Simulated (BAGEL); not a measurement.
**RI-MP2/cc-pVDZ (density fitting with cc-pvtz-jkfit, cc-pvtz-ri for correlation) run of C3H8S (SMILES CC(C)S)**

Aim: the energy difference between two shapes of C3H8S at RI-MP2/cc-pVDZ (density fitting with cc-pvtz-jkfit, cc-pvtz-ri for correlation), from 2 runs. 

The results are computed with BAGEL 1.2.2.

3 further runs of the same task are left out: 2 that didn't finish, 1 set aside as unsound or not needed.

## Step 1: Starting point

C3H8S: 12 atoms, total charge 0, spin state singlet. As SMILES, `CC(C)S`. Geometry: relaxed at PBE0-D4/def2-TZVP. This is one conformer, not always the lowest.

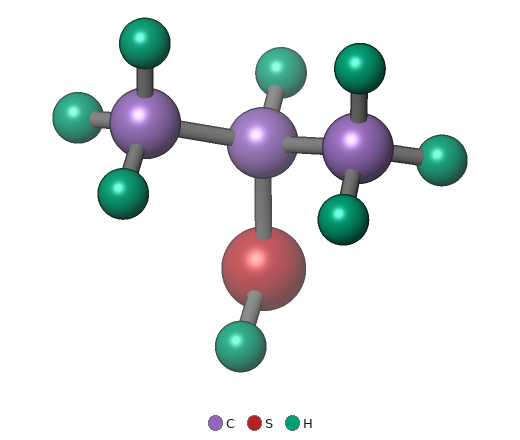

The structure, seen from a chosen angle (carbon purple, sulfur red, hydrogen teal).

## Step 2: The energy at RI-MP2/cc-pVDZ (density fitting with cc-pvtz-jkfit, cc-pvtz-ri for correlation)

Input file input.json:

```json
{ "bagel": [

{
  "title": "molecule",
  "basis": "cc-pvdz.json",
  "df_basis": "cc-pvtz-jkfit",
  "angstrom": true,
  "geometry": [
    { "atom": "C", "xyz": [      -0.718200,       0.903300,      -0.645500 ] },
    { "atom": "C", "xyz": [       0.229200,      -0.261600,      -0.424100 ] },
    { "atom": "C", "xyz": [       0.999400,      -0.139100,       0.877800 ] },
    { "atom": "S", "xyz": [      -0.623700,      -1.866000,      -0.560300 ] },
    { "atom": "H", "xyz": [      -1.246200,       0.810700,      -1.595000 ] },
    { "atom": "H", "xyz": [      -1.464100,       0.948900,       0.153100 ] },
    { "atom": "H", "xyz": [      -0.167900,       1.849300,      -0.642300 ] },
    { "atom": "H", "xyz": [       0.939900,      -0.306500,      -1.256300 ] },
    { "atom": "H", "xyz": [       1.569200,       0.795200,       0.898300 ] },
    { "atom": "H", "xyz": [       0.314200,      -0.130300,       1.730200 ] },
    { "atom": "H", "xyz": [       1.691000,      -0.971700,       1.009800 ] },
    { "atom": "H", "xyz": [      -1.445700,      -1.687500,       0.488200 ] }
  ]
},

{ "title": "hf" },

{ "title": "mp2", "ncore": 8, "aux_basis": "cc-pvtz-ri" }

]}
```

The basis set cc-pVDZ is read from a file made from the Basis Set Exchange's data (not shown).

The run is started by

```sh
$ BAGEL_NUM_THREADS=1 BAGEL input.json > input.out
```

What it wrote:

```text
* using 1 threads per process

  ===============================================================
  ===============================================================

  *** Geometry ***

  { "atom" : "C", "xyz" : [     -1.357201,      1.706990,     -1.219818 ] },
  { "atom" : "C", "xyz" : [      0.433125,     -0.494352,     -0.801433 ] },
  { "atom" : "C", "xyz" : [      1.888592,     -0.262861,      1.658802 ] },
  { "atom" : "S", "xyz" : [     -1.178622,     -3.526229,     -1.058814 ] },
  { "atom" : "H", "xyz" : [     -2.354977,      1.532001,     -3.014113 ] },
  { "atom" : "H", "xyz" : [     -2.766748,      1.793161,      0.289317 ] },
  { "atom" : "H", "xyz" : [     -0.317285,      3.494671,     -1.213771 ] },
  { "atom" : "H", "xyz" : [      1.776154,     -0.579201,     -2.374063 ] },
  { "atom" : "H", "xyz" : [      2.965358,      1.502710,      1.697541 ] },
  { "atom" : "H", "xyz" : [      0.593752,     -0.246231,      3.269604 ] },
  { "atom" : "H", "xyz" : [      3.195527,     -1.836247,      1.908245 ] },
  { "atom" : "H", "xyz" : [     -2.731977,     -3.188913,      0.922564 ] },

  Number of auxiliary basis functions:      598

  Since a DF basis is specified, we compute 2- and 3-index integrals:
    o Being stored without compression. Storage requirement is 0.048 GB

  Number of basis functions:      100
  Number of electrons      :       42

    * METHOD: MOLECULE                             0.62

  *** RHF ***

  === Nuclear Repulsion ===
   170.6345597755

      * DIIS with orbital gradients will be used.

  === RHF iteration (cc-pvdz.json) ===
      0       -515.64463697          0.01310849           0.13
      1       -515.77944853          0.00550932           0.14
      2       -515.80019729          0.00160851           0.13
      3       -515.80227182          0.00036961           0.13
      4       -515.80237696          0.00006543           0.13
      5       -515.80238228          0.00001804           0.13
      6       -515.80238269          0.00000600           0.13
      7       -515.80238274          0.00000109           0.13
      8       -515.80238274          0.00000028           0.13
      9       -515.80238274          0.00000010           0.12
     10       -515.80238274          0.00000003           0.14
     11       -515.80238274          0.00000001           0.13
    * SCF iteration converged.

    * Permanent dipole moment:
           (   -0.116171,    -0.615376,    -0.289968) a.u.

    * METHOD: HF                                   1.81

  *** RHF ***

  === Nuclear Repulsion ===
   170.6345597755

      * DIIS with orbital gradients will be used.

  === RHF iteration (cc-pvdz.json) ===
      0       -515.80238274          0.00000000           0.12
    * SCF iteration converged.

    * Permanent dipole moment:
           (   -0.116171,    -0.615376,    -0.289967) a.u.

  === DF-MP2 calculation ===

    * freezing 8 orbitals
  Number of auxiliary basis functions:      605

  Since a DF basis is specified, we compute 2- and 3-index integrals:
    o Being stored without compression. Storage requirement is 0.048 GB

  Number of basis functions:      100
  Number of electrons      :       42

    * 3-index integral transformation done
    * assembly done

      MP2 correlation energy:   -0.5756745835      0.69

      MP2 total energy:       -516.3780573266

    * METHOD: MP2                                  0.99

  ===============================================================
```

Wall time 3.9 s (1 thread of Intel Xeon Platinum 8259CL at 2.50GHz (Skylake/Cascade Lake), shared host); peak memory 0.17 GiB.

## Step 3: The distorted shape, same level

Input file input.json:

```json
{ "bagel": [

{
  "title": "molecule",
  "basis": "cc-pvdz.json",
  "df_basis": "cc-pvtz-jkfit",
  "angstrom": true,
  "geometry": [
    { "atom": "C", "xyz": [   -0.624021,    0.813521,   -0.600842 ] },
    { "atom": "C", "xyz": [    0.108835,   -0.213456,   -0.435120 ] },
    { "atom": "C", "xyz": [    1.026188,   -0.168347,    0.849158 ] },
    { "atom": "S", "xyz": [   -0.642014,   -1.921975,   -0.522392 ] },
    { "atom": "H", "xyz": [   -1.292101,    0.726229,   -1.605443 ] },
    { "atom": "H", "xyz": [   -1.538051,    0.897808,    0.145034 ] },
    { "atom": "H", "xyz": [   -0.036979,    1.891033,   -0.600189 ] },
    { "atom": "H", "xyz": [    0.891015,   -0.282889,   -1.231960 ] },
    { "atom": "H", "xyz": [    1.490080,    0.768657,    0.916588 ] },
    { "atom": "H", "xyz": [    0.232164,   -0.290866,    1.841281 ] },
    { "atom": "H", "xyz": [    1.738149,   -1.029224,    0.984070 ] },
    { "atom": "H", "xyz": [   -1.382675,   -1.578410,    0.565433 ] }
  ]
},
{
  "title": "hf"
},
{
  "title": "mp2",
  "ncore": 8,
  "aux_basis": "cc-pvtz-ri"
}

]}
```

The basis set cc-pVDZ is read from a file made from the Basis Set Exchange's data (not shown).

The run is started by

```sh
$ BAGEL_NUM_THREADS=1 BAGEL input.json > input.out
```

What it wrote:

```text
* using 1 threads per process

  ===============================================================
  ===============================================================

  *** Geometry ***

  { "atom" : "C", "xyz" : [     -1.179229,      1.537332,     -1.135427 ] },
  { "atom" : "C", "xyz" : [      0.205668,     -0.403373,     -0.822258 ] },
  { "atom" : "C", "xyz" : [      1.939214,     -0.318130,      1.604676 ] },
  { "atom" : "S", "xyz" : [     -1.213231,     -3.632006,     -0.987178 ] },
  { "atom" : "H", "xyz" : [     -2.441717,      1.372374,     -3.033848 ] },
  { "atom" : "H", "xyz" : [     -2.906495,      1.696611,      0.274075 ] },
[... 4 lines of this table left out ...]
  { "atom" : "H", "xyz" : [      3.284626,     -1.944951,      1.859623 ] },
  { "atom" : "H", "xyz" : [     -2.612877,     -2.982763,      1.068514 ] },

  Number of auxiliary basis functions:      598

  Since a DF basis is specified, we compute 2- and 3-index integrals:
    o Being stored without compression. Storage requirement is 0.048 GB

  Number of basis functions:      100
  Number of electrons      :       42

    * METHOD: MOLECULE                             0.73

  *** RHF ***

  === Nuclear Repulsion ===
   171.3023567762

      * DIIS with orbital gradients will be used.

  === RHF iteration (cc-pvdz.json) ===
      0       -515.53369703          0.01333926           0.13
      1       -515.66420290          0.00682744           0.12
      2       -515.69467882          0.00182529           0.13
      3       -515.69744827          0.00040690           0.12
      4       -515.69759104          0.00008178           0.12
      5       -515.69759954          0.00002383           0.12
[... 6 lines of this table left out ...]
     12       -515.69760051          0.00000002           0.13
     13       -515.69760051          0.00000001           0.12
    * SCF iteration converged.

    * Permanent dipole moment:
           (   -0.172814,    -0.578226,    -0.172626) a.u.

    * METHOD: HF                                   2.07

  *** RHF ***

  === Nuclear Repulsion ===
   171.3023567762

      * DIIS with orbital gradients will be used.

  === RHF iteration (cc-pvdz.json) ===
      0       -515.69760051          0.00000000           0.17
    * SCF iteration converged.

    * Permanent dipole moment:
           (   -0.172814,    -0.578227,    -0.172626) a.u.

  === DF-MP2 calculation ===

    * freezing 8 orbitals
  Number of auxiliary basis functions:      605

  Since a DF basis is specified, we compute 2- and 3-index integrals:
    o Being stored without compression. Storage requirement is 0.048 GB

  Number of basis functions:      100
  Number of electrons      :       42

    * 3-index integral transformation done
    * assembly done

      MP2 correlation energy:   -0.5876162490      0.70

      MP2 total energy:       -516.2852167628

    * METHOD: MP2                                  1.10

  ===============================================================
```

Run time: 4.2 s. Hardware: 1 thread of Intel Xeon Platinum 8259CL at 2.50GHz (Skylake/Cascade Lake), shared host; peak memory 0.17 GiB.

## Step 4: Summary of results

At RI-MP2/cc-pVDZ (density fitting with cc-pvtz-jkfit, cc-pvtz-ri for correlation), 8 core orbitals frozen:

| quantity | value |
| --- | --- |
| first shape: total energy | -516.37806 Eh |
| first shape: correlation energy (8 core orbitals frozen) | -575.7 mEh |
| distorted shape: total energy | -516.28522 Eh |
| distorted shape: correlation energy (8 core orbitals frozen) | -587.6 mEh |
| energy change with the atoms displaced | 2.526 eV |

With the atoms displaced the energy rises by 2.53 eV (244 kJ/mol). The first shape isn't relaxed at this level, so the change isn't measured from a minimum.
